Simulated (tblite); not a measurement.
**Geometry relaxation of C4H9BN2Si (part 2 of 2)**

C4H9BN2Si; GFN2-xTB geometry optimisation, gas phase (tblite 0.8.0). It belongs to a series of runs on one base structure; here: H on Si replaced by ethynyl.

Geometry of the input (Å):
```
C  3.8994  -0.2256  -0.1193
C  2.6965  -0.4081  -0.0927
Si 0.9184  -0.7010  -0.0260
N  0.2807  -0.3058  1.5968
B  -1.2306  -0.1531  1.4796
C  -1.8493  0.7618  0.3075
C  -1.3700  0.2744  -1.0704
N  0.0922  0.3885  -1.2084
H  4.9404  -0.0591  -0.1484
H  0.6133  -2.1029  -0.3503
H  0.6589  0.6240  1.8581
H  -1.9519  -0.7869  2.1657
H  -1.5313  1.8165  0.4759
H  -2.9483  0.7127  0.3572
H  -1.7096  -0.7683  -1.2419
H  -1.8566  0.9045  -1.8306
H  0.3407  0.0403  -2.1627
```

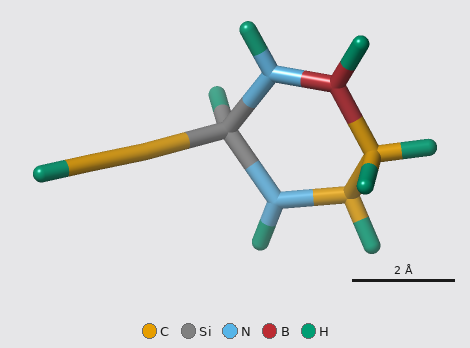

Figure 1. The geometry at step 84 of the log (stick view, seen at a tilt).

Trajectory as extended XYZ, continued
```
17
Properties=species:S:1:pos:R:3:forces:R:3 step=48 energy=-597.43115
C     3.8832   -0.0363   -0.1559   -0.0360   0.0520   0.0230
C     2.6916   -0.1820   -0.0945   -0.0350  -0.0670   0.0000
Si    0.9297   -0.7660   -0.0890   -0.0030   0.0870  -0.0410
N     0.0608   -0.4869    1.3988    0.0840  -0.0230   0.0600
B    -1.1742    0.1433    1.5264    0.0560   0.0070  -0.0600
C    -1.8751    0.7557    0.2397    0.0160  -0.0080  -0.1260
C    -1.4077    0.2374   -1.1245    0.0240  -0.0740  -0.0670
N     0.0440    0.1643   -1.2233   -0.0630   0.0540   0.1230
H     4.9190    0.1502   -0.1993   -0.0310   0.0290   0.0140
H     0.9925   -2.2286   -0.2680   -0.0480  -0.0880  -0.0170
H     0.5035   -0.8341    2.2365    0.0030  -0.0020  -0.0240
H    -1.6635    0.2664    2.5896    0.0040  -0.0100  -0.0220
H    -1.6953    1.8339    0.2734    0.0130   0.0400   0.0120
H    -2.9601    0.6326    0.2766    0.0010   0.0270   0.0380
H    -1.8517   -0.7533   -1.3032   -0.0300  -0.0200   0.0300
H    -1.7755    0.8992   -1.9189    0.0500   0.0000   0.0520
H     0.3720    0.2162   -2.1744   -0.0040  -0.0040   0.0050
17
Properties=species:S:1:pos:R:3:forces:R:3 step=53 energy=-597.43828
C     3.8705   -0.0202   -0.1504   -0.0120   0.0110   0.0110
C     2.6840   -0.2027   -0.1019    0.0270   0.0080   0.0080
Si    0.9247   -0.7780   -0.0914   -0.0180  -0.0640  -0.0130
N     0.0725   -0.4943    1.4026   -0.0460   0.0390  -0.0210
B    -1.1585    0.1480    1.5150    0.0000  -0.0070   0.0230
C    -1.8694    0.7569    0.2303    0.0040   0.0150   0.0470
C    -1.4130    0.2290   -1.1308    0.0030   0.0290   0.0410
N     0.0374    0.1683   -1.2093    0.0220  -0.0350  -0.0450
H     4.9044    0.1728   -0.1889   -0.0040   0.0460   0.0130
H     0.9840   -2.2444   -0.2789   -0.0670  -0.0120  -0.0080
H     0.5038   -0.8405    2.2443    0.0490  -0.0290   0.0110
H    -1.6531    0.2771    2.5754    0.0120  -0.0010  -0.0060
H    -1.6837    1.8360    0.2613    0.0020  -0.0140  -0.0120
H    -2.9541    0.6392    0.2932    0.0100   0.0230  -0.0170
H    -1.8647   -0.7604   -1.3034    0.0370   0.0210  -0.0040
H    -1.7703    0.8988   -1.9209   -0.0020  -0.0370  -0.0210
H     0.3784    0.2266   -2.1560   -0.0150   0.0070  -0.0060
17
Properties=species:S:1:pos:R:3:forces:R:3 step=57 energy=-597.44304
C     3.8549    0.0054   -0.1409   -0.0030  -0.0120   0.0070
C     2.6756   -0.2200   -0.0959   -0.0310  -0.0360   0.0070
Si    0.9187   -0.8143   -0.0984    0.0140   0.0660   0.0160
N     0.0632   -0.5233    1.3947    0.0480  -0.0270   0.0130
B    -1.1423    0.1631    1.5154   -0.0250   0.0010  -0.0210
C    -1.8618    0.7661    0.2347    0.0080   0.0080  -0.0740
C    -1.4080    0.2238   -1.1214    0.0260  -0.0020  -0.0570
N     0.0426    0.1589   -1.2008   -0.0090  -0.0340  -0.0160
H     4.8844    0.2239   -0.1773   -0.0270   0.0460   0.0180
H     0.9562   -2.2741   -0.3163   -0.0410  -0.0350   0.0200
H     0.4926   -0.8798    2.2350    0.0080   0.0030  -0.0280
H    -1.6199    0.3297    2.5746    0.0020  -0.0150   0.0850
H    -1.6848    1.8451    0.2442    0.0530   0.0380   0.0340
H    -2.9461    0.6513    0.3016   -0.0070  -0.0240   0.0020
H    -1.8598   -0.7664   -1.2901    0.0270   0.0180   0.0310
H    -1.7566    0.8815   -1.9248   -0.0500   0.0030   0.0090
H     0.3843    0.2413   -2.1441    0.0080   0.0010  -0.0460
17
Properties=species:S:1:pos:R:3:forces:R:3 step=62 energy=-597.44929
C     3.8355    0.0201   -0.1257   -0.0280  -0.0090  -0.0010
C     2.6664   -0.2550   -0.0950    0.0490   0.0080  -0.0130
Si    0.9092   -0.8360   -0.1068   -0.0250  -0.0120  -0.0550
N     0.0801   -0.5162    1.3927   -0.0750   0.0030  -0.0350
B    -1.1322    0.1614    1.5123    0.0230  -0.0070   0.0460
C    -1.8482    0.7752    0.2294    0.0320  -0.0200   0.0420
C    -1.4046    0.2218   -1.1274   -0.0090  -0.0050   0.0230
N     0.0438    0.1405   -1.2134    0.0000   0.0570  -0.0300
H     4.8549    0.2808   -0.1528   -0.0040   0.0210   0.0210
H     0.8954   -2.3009   -0.3151    0.0030   0.0220   0.0150
H     0.5184   -0.8745    2.2263   -0.0140   0.0040   0.0350
H    -1.6072    0.3131    2.5792    0.0070   0.0030  -0.0200
H    -1.6531    1.8535    0.2466    0.0160  -0.0460  -0.0150
H    -2.9344    0.6697    0.3042    0.0410   0.0110  -0.0280
H    -1.8555   -0.7697   -1.2800   -0.0400  -0.0030   0.0210
H    -1.7646    0.8709   -1.9329    0.0070   0.0050   0.0130
H     0.3892    0.2571   -2.1516    0.0180  -0.0320  -0.0170
17
Properties=species:S:1:pos:R:3:forces:R:3 step=66 energy=-597.45147
C     3.8263    0.0290   -0.1198    0.0040   0.0120   0.0020
C     2.6635   -0.2707   -0.0953   -0.0290   0.0030  -0.0170
Si    0.9028   -0.8468   -0.1166    0.0060   0.0150   0.0270
N     0.0739   -0.5297    1.3864    0.0130  -0.0190   0.0150
B    -1.1252    0.1660    1.5168   -0.0050  -0.0100  -0.0270
C    -1.8375    0.7767    0.2322   -0.0040   0.0040  -0.0140
C    -1.4017    0.2200   -1.1254    0.0160  -0.0050   0.0050
N     0.0473    0.1455   -1.2177    0.0130  -0.0060  -0.0200
H     4.8395    0.3144   -0.1394   -0.0070  -0.0010   0.0190
H     0.8742   -2.3098   -0.3272    0.0100   0.0070   0.0050
H     0.5131   -0.8857    2.2217   -0.0040  -0.0050  -0.0120
H    -1.5948    0.3302    2.5834    0.0150  -0.0010  -0.0050
H    -1.6400    1.8530    0.2422    0.0220   0.0070   0.0060
H    -2.9228    0.6739    0.3037   -0.0100   0.0180   0.0010
H    -1.8550   -0.7729   -1.2661   -0.0010   0.0110  -0.0110
H    -1.7665    0.8654   -1.9322   -0.0050  -0.0080   0.0280
H     0.3960    0.2536   -2.1565   -0.0340  -0.0190  -0.0020
17
Properties=species:S:1:pos:R:3:forces:R:3 step=71 energy=-597.45268
C     3.8180    0.0374   -0.1151   -0.0010   0.0100   0.0080
C     2.6582   -0.2741   -0.1038    0.0120   0.0300   0.0060
Si    0.8994   -0.8493   -0.1180    0.0080  -0.0010  -0.0300
N     0.0738   -0.5382    1.3867   -0.0080   0.0060  -0.0120
B    -1.1227    0.1627    1.5146    0.0120   0.0000   0.0270
C    -1.8317    0.7779    0.2319    0.0080  -0.0010   0.0060
C    -1.3997    0.2181   -1.1246   -0.0270   0.0030  -0.0120
N     0.0484    0.1426   -1.2239   -0.0370  -0.0150   0.0210
H     4.8285    0.3310   -0.1235    0.0100  -0.0010   0.0070
H     0.8720   -2.3113   -0.3223    0.0060  -0.0270  -0.0110
H     0.5141   -0.8958    2.2205   -0.0110   0.0020  -0.0100
H    -1.5851    0.3362    2.5822   -0.0060  -0.0080   0.0090
H    -1.6208    1.8521    0.2432    0.0060  -0.0030  -0.0010
H    -2.9185    0.6860    0.3016    0.0080   0.0230   0.0070
H    -1.8574   -0.7723   -1.2670    0.0100  -0.0100   0.0090
H    -1.7716    0.8641   -1.9259    0.0110   0.0210  -0.0270
H     0.3880    0.2449   -2.1665   -0.0020  -0.0300   0.0020
17
Properties=species:S:1:pos:R:3:forces:R:3 step=75 energy=-597.45416
C     3.8079    0.0564   -0.1051    0.0640   0.0150   0.0110
C     2.6519   -0.2672   -0.1111   -0.0690  -0.0110   0.0180
Si    0.8978   -0.8596   -0.1262   -0.0050  -0.0100   0.0150
N     0.0710   -0.5533    1.3803    0.0150  -0.0020  -0.0120
B    -1.1158    0.1611    1.5155   -0.0100   0.0250  -0.0360
C    -1.8235    0.7823    0.2338   -0.0010   0.0100  -0.0140
C    -1.4041    0.2165   -1.1238    0.0110   0.0000   0.0020
N     0.0425    0.1333   -1.2271    0.0240   0.0050  -0.0570
H     4.8167    0.3561   -0.0991    0.0070   0.0070  -0.0010
H     0.8681   -2.3233   -0.3266    0.0240  -0.0010  -0.0150
H     0.5083   -0.9155    2.2137    0.0080  -0.0020  -0.0150
H    -1.5670    0.3477    2.5842   -0.0220  -0.0170   0.0330
H    -1.5934    1.8527    0.2400   -0.0020   0.0020   0.0110
H    -2.9117    0.7099    0.3029    0.0100   0.0170   0.0310
H    -1.8590   -0.7757   -1.2610   -0.0530   0.0260  -0.0070
H    -1.7706    0.8672   -1.9257   -0.0120  -0.0380   0.0060
H     0.3739    0.2232   -2.1746    0.0080  -0.0260   0.0280
17
Properties=species:S:1:pos:R:3:forces:R:3 step=79 energy=-597.45651
C     3.7999    0.0745   -0.0896   -0.0710  -0.0170   0.0110
C     2.6422   -0.2470   -0.1214    0.0750  -0.0030   0.0370
Si    0.8960   -0.8652   -0.1350    0.0170   0.0050  -0.0130
N     0.0734   -0.5577    1.3718   -0.0140   0.0100   0.0000
B    -1.1119    0.1579    1.5137   -0.0050  -0.0320   0.0320
C    -1.8117    0.7882    0.2340    0.0040   0.0280   0.0220
C    -1.4129    0.2139   -1.1271   -0.0030   0.0010   0.0130
N     0.0315    0.1104   -1.2444   -0.0150  -0.0170   0.0680
H     4.8077    0.3773   -0.0635   -0.0050   0.0090  -0.0120
H     0.8841   -2.3315   -0.3174    0.0250   0.0030  -0.0260
H     0.5078   -0.9247    2.2035    0.0370  -0.0180   0.0060
H    -1.5572    0.3293    2.5912   -0.0200   0.0010  -0.0580
H    -1.5482    1.8501    0.2446    0.0080   0.0420  -0.0280
H    -2.9004    0.7538    0.3123   -0.0100  -0.0160   0.0010
H    -1.8868   -0.7695   -1.2653   -0.0320   0.0150   0.0300
H    -1.7783    0.8691   -1.9247   -0.0050  -0.0020  -0.0150
H     0.3578    0.1832   -2.1928    0.0130  -0.0110  -0.0680
17
Properties=species:S:1:pos:R:3:forces:R:3 step=84 energy=-597.46079
C     3.7769    0.1161   -0.0532    0.0690   0.0060   0.0020
C     2.6315   -0.2397   -0.1118   -0.0380  -0.0360   0.0170
Si    0.8957   -0.8857   -0.1534   -0.0360  -0.0230   0.0220
N     0.0729   -0.5833    1.3546    0.0250  -0.0160   0.0430
B    -1.0999    0.1498    1.5102    0.0220   0.0340  -0.0470
C    -1.7865    0.8144    0.2384    0.0050   0.0030  -0.0130
C    -1.4234    0.2145   -1.1223   -0.0080   0.0100   0.0060
N     0.0182    0.0818   -1.2596    0.0070  -0.0270  -0.1250
H     4.7780    0.4399   -0.0098   -0.0210   0.0100  -0.0060
H     0.8974   -2.3533   -0.3455    0.0340   0.0520  -0.0040
H     0.5192   -0.9597    2.1771   -0.0340  -0.0020   0.0060
H    -1.5463    0.3258    2.5835   -0.0050  -0.0250   0.0150
H    -1.4785    1.8659    0.2370   -0.0210  -0.0250  -0.0030
H    -2.8760    0.8185    0.3321    0.0390   0.0100  -0.0280
H    -1.9248   -0.7582   -1.2382    0.0050  -0.0060   0.0320
H    -1.7872    0.8622   -1.9281    0.0100   0.0180   0.0270
H     0.3261    0.1030   -2.2209   -0.0530   0.0170   0.0570
17
Properties=species:S:1:pos:R:3:forces:R:3 step=88 energy=-597.46415
C     3.7518    0.1592   -0.0139   -0.0790  -0.0200  -0.0060
C     2.6162   -0.2245   -0.1058    0.0820   0.0300   0.0200
Si    0.8924   -0.9030   -0.1712    0.0070  -0.0140  -0.0180
N     0.0700   -0.6174    1.3399    0.0130   0.0270   0.0020
B    -1.0811    0.1476    1.5041    0.0020  -0.0030   0.0140
C    -1.7511    0.8402    0.2393    0.0070   0.0180   0.0020
C    -1.4399    0.2112   -1.1203    0.0120   0.0040   0.0100
N    -0.0092    0.0198   -1.2955   -0.0080   0.0170   0.0380
H     4.7402    0.5139    0.0587   -0.0010  -0.0020  -0.0140
H     0.9432   -2.3652   -0.3632    0.0090  -0.0240   0.0020
H     0.5124   -1.0110    2.1564   -0.0460  -0.0010   0.0010
H    -1.5225    0.3170    2.5814   -0.0040  -0.0110  -0.0020
H    -1.3931    1.8751    0.2246    0.0110  -0.0090  -0.0050
H    -2.8374    0.9034    0.3441    0.0260  -0.0170  -0.0110
H    -1.9812   -0.7435   -1.2065    0.0110   0.0160  -0.0100
H    -1.7954    0.8686   -1.9213   -0.0120  -0.0210  -0.0070
H     0.2777    0.0207   -2.2608   -0.0310   0.0070  -0.0150
17
Properties=species:S:1:pos:R:3:forces:R:3 step=93 energy=-597.46502
C     3.7521    0.1629   -0.0104   -0.0070   0.0000  -0.0040
C     2.6166   -0.2197   -0.0995    0.0180   0.0040  -0.0020
Si    0.8945   -0.9028   -0.1736    0.0030   0.0030   0.0100
N     0.0727   -0.6132    1.3381   -0.0100  -0.0050   0.0010
B    -1.0803    0.1480    1.5043   -0.0020   0.0030  -0.0040
C    -1.7465    0.8451    0.2403    0.0000   0.0030  -0.0030
C    -1.4398    0.2128   -1.1178   -0.0010  -0.0010   0.0000
N    -0.0106    0.0191   -1.2969    0.0030   0.0040  -0.0030
H     4.7418    0.5155    0.0595   -0.0120   0.0000  -0.0080
H     0.9522   -2.3657   -0.3669    0.0000  -0.0010   0.0080
H     0.5027   -1.0169    2.1559   -0.0060  -0.0060  -0.0040
H    -1.5267    0.3077    2.5811   -0.0010  -0.0080  -0.0040
H    -1.3840    1.8778    0.2229    0.0020   0.0020   0.0000
H    -2.8322    0.9081    0.3426    0.0020   0.0110   0.0090
H    -1.9839   -0.7401   -1.2021    0.0070  -0.0060   0.0020
H    -1.7974    0.8670   -1.9207   -0.0050  -0.0030   0.0000
H     0.2618    0.0067   -2.2667    0.0090   0.0010   0.0030
17
Properties=species:S:1:pos:R:3:forces:R:3 step=97 energy=-597.46521
C     3.7450    0.1716   -0.0066   -0.0040   0.0030  -0.0030
C     2.6144   -0.2235   -0.0999   -0.0150   0.0000   0.0000
Si    0.8935   -0.9093   -0.1756   -0.0080  -0.0030  -0.0110
N     0.0688   -0.6216    1.3349    0.0080  -0.0080   0.0020
B    -1.0762    0.1505    1.5032   -0.0050  -0.0080   0.0020
C    -1.7400    0.8495    0.2398   -0.0020   0.0060   0.0030
C    -1.4398    0.2112   -1.1169    0.0020   0.0030   0.0020
N    -0.0109    0.0142   -1.2989   -0.0020   0.0000   0.0070
H     4.7300    0.5345    0.0667    0.0160   0.0030  -0.0080
H     0.9512   -2.3728   -0.3696    0.0010   0.0110   0.0090
H     0.4953   -1.0306    2.1518   -0.0030  -0.0060   0.0000
H    -1.5186    0.3135    2.5809   -0.0050  -0.0050   0.0000
H    -1.3708    1.8798    0.2197    0.0020   0.0000  -0.0080
H    -2.8247    0.9202    0.3467   -0.0020   0.0090  -0.0040
H    -1.9849   -0.7416   -1.1968    0.0050   0.0020   0.0090
H    -1.7999    0.8634   -1.9204    0.0050  -0.0060  -0.0040
H     0.2606    0.0030   -2.2689    0.0090   0.0000   0.0040
17
Properties=species:S:1:pos:R:3:forces:R:3 step=101 energy=-597.46556
C     3.7418    0.1791   -0.0069    0.0550   0.0150  -0.0060
C     2.6126   -0.2197   -0.0972   -0.0490  -0.0090  -0.0090
Si    0.8935   -0.9099   -0.1766    0.0060   0.0070   0.0180
N     0.0646   -0.6276    1.3322    0.0010  -0.0070   0.0120
B    -1.0770    0.1490    1.5015   -0.0080   0.0010   0.0060
C    -1.7359    0.8566    0.2398    0.0120  -0.0100   0.0000
C    -1.4395    0.2118   -1.1147    0.0000  -0.0060  -0.0030
N    -0.0108    0.0143   -1.2993    0.0020  -0.0060   0.0050
H     4.7278    0.5416    0.0615   -0.0070   0.0010  -0.0030
H     0.9582   -2.3729   -0.3632   -0.0020  -0.0060  -0.0080
H     0.4836   -1.0456    2.1487    0.0010  -0.0010  -0.0090
H    -1.5209    0.3047    2.5793   -0.0140   0.0020   0.0050
H    -1.3590    1.8834    0.2150    0.0120   0.0130   0.0030
H    -2.8198    0.9364    0.3488   -0.0030   0.0000  -0.0150
H    -1.9825   -0.7423   -1.1872   -0.0110  -0.0030   0.0050
H    -1.8016    0.8583   -1.9217    0.0010   0.0000  -0.0010
H     0.2580   -0.0053   -2.2699    0.0040   0.0080  -0.0020
17
Properties=species:S:1:pos:R:3:forces:R:3 step=106 energy=-597.46593
C     3.7462    0.1759   -0.0182   -0.0170  -0.0020  -0.0060
C     2.6131   -0.2163   -0.0967    0.0140   0.0070   0.0020
Si    0.8940   -0.9072   -0.1691    0.0090  -0.0010  -0.0140
N     0.0585   -0.6285    1.3366    0.0040  -0.0040  -0.0120
B    -1.0823    0.1500    1.5037   -0.0040  -0.0040   0.0000
C    -1.7363    0.8582    0.2388   -0.0090   0.0060   0.0010
C    -1.4370    0.2102   -1.1141    0.0010   0.0000   0.0060
N    -0.0076    0.0159   -1.2945   -0.0030  -0.0050   0.0010
H     4.7330    0.5370    0.0426    0.0010   0.0010  -0.0040
H     0.9620   -2.3707   -0.3564   -0.0050   0.0020  -0.0040
H     0.4729   -1.0546    2.1507    0.0020   0.0030   0.0180
H    -1.5303    0.3013    2.5807   -0.0150   0.0060  -0.0050
H    -1.3618    1.8868    0.2129    0.0050  -0.0210   0.0050
H    -2.8212    0.9351    0.3434    0.0080   0.0080  -0.0050
H    -1.9793   -0.7451   -1.1834    0.0050   0.0030   0.0020
H    -1.8002    0.8531   -1.9235    0.0050   0.0000   0.0040
H     0.2693    0.0109   -2.2632   -0.0020  -0.0010   0.0130
17
Properties=species:S:1:pos:R:3:forces:R:3 step=110 energy=-597.46628
C     3.7402    0.1914   -0.0181    0.0100   0.0040   0.0020
C     2.6094   -0.2063   -0.0985   -0.0050  -0.0060   0.0040
Si    0.8950   -0.9093   -0.1703    0.0030  -0.0020   0.0040
N     0.0552   -0.6362    1.3342    0.0020   0.0040  -0.0010
B    -1.0844    0.1443    1.5020   -0.0080  -0.0130   0.0010
C    -1.7247    0.8679    0.2391    0.0000  -0.0100   0.0010
C    -1.4390    0.2091   -1.1108    0.0030  -0.0020  -0.0020
N    -0.0123    0.0053   -1.2971    0.0050  -0.0020  -0.0020
H     4.7258    0.5559    0.0467   -0.0080   0.0020  -0.0090
H     0.9693   -2.3726   -0.3531    0.0020  -0.0030  -0.0090
H     0.4643   -1.0713    2.1464   -0.0050   0.0060   0.0150
H    -1.5438    0.2834    2.5755   -0.0050   0.0060   0.0080
H    -1.3242    1.8861    0.2117    0.0020  -0.0030  -0.0040
H    -2.8072    0.9699    0.3405   -0.0050   0.0110   0.0100
H    -1.9874   -0.7432   -1.1688    0.0000  -0.0010  -0.0030
H    -1.8031    0.8479   -1.9228    0.0060   0.0050   0.0010
H     0.2598   -0.0102   -2.2665    0.0020   0.0040  -0.0160
17
Properties=species:S:1:pos:R:3:forces:R:3 step=115 energy=-597.46652
C     3.7398    0.1920   -0.0247    0.0020   0.0030   0.0010
C     2.6097   -0.2088   -0.0983   -0.0100  -0.0070   0.0060
Si    0.8949   -0.9114   -0.1666   -0.0020   0.0060   0.0030
N     0.0540   -0.6358    1.3377   -0.0090  -0.0030  -0.0030
B    -1.0892    0.1404    1.5024   -0.0020   0.0080   0.0010
C    -1.7239    0.8670    0.2388   -0.0020   0.0010  -0.0010
C    -1.4374    0.2073   -1.1105    0.0000  -0.0010  -0.0020
N    -0.0102    0.0040   -1.2948    0.0010   0.0000  -0.0020
H     4.7242    0.5598    0.0346    0.0040   0.0030  -0.0070
H     0.9678   -2.3747   -0.3518    0.0010   0.0010  -0.0030
H     0.4592   -1.0698    2.1525    0.0060   0.0000   0.0040
H    -1.5537    0.2800    2.5741    0.0050  -0.0050   0.0030
H    -1.3172    1.8828    0.2111    0.0050  -0.0020   0.0020
H    -2.8058    0.9771    0.3398   -0.0010   0.0000  -0.0030
H    -1.9855   -0.7452   -1.1676    0.0020  -0.0030  -0.0080
H    -1.8010    0.8452   -1.9234    0.0040   0.0040   0.0010
H     0.2673    0.0022   -2.2631   -0.0030  -0.0060   0.0080
17
Properties=species:S:1:pos:R:3:forces:R:3 step=119 energy=-597.46661
C     3.7404    0.1936   -0.0256   -0.0040  -0.0020  -0.0020
C     2.6097   -0.2066   -0.0960    0.0040   0.0020   0.0060
Si    0.8948   -0.9091   -0.1648    0.0020  -0.0010   0.0010
N     0.0515   -0.6364    1.3386    0.0030  -0.0010   0.0010
B    -1.0927    0.1386    1.5031    0.0050  -0.0030   0.0010
C    -1.7233    0.8678    0.2390    0.0000  -0.0010   0.0020
C    -1.4372    0.2075   -1.1103   -0.0010   0.0020   0.0020
N    -0.0100    0.0046   -1.2948   -0.0020   0.0000   0.0040
H     4.7259    0.5596    0.0295   -0.0070   0.0010  -0.0040
H     0.9708   -2.3720   -0.3532   -0.0020   0.0020   0.0020
H     0.4583   -1.0692    2.1535   -0.0020   0.0000  -0.0010
H    -1.5596    0.2738    2.5742    0.0030   0.0000   0.0020
H    -1.3109    1.8813    0.2127    0.0020   0.0000  -0.0010
H    -2.8047    0.9834    0.3388   -0.0030  -0.0010  -0.0060
H    -1.9843   -0.7455   -1.1679   -0.0040   0.0050  -0.0060
H    -1.8003    0.8462   -1.9229    0.0010   0.0000   0.0000
H     0.2643   -0.0054   -2.2638    0.0040  -0.0030   0.0010
```

Results in brief

| quantity | value |
| --- | --- |
| outcome | converged |
| total energy | −597.4666 eV |
| hardware | 1 CPU thread, shared host |
| wall time | 1.5 s |
| peak memory | 0.18 GiB |

Hardware: one thread of Arm Neoverse N1. The machine was shared with other jobs.
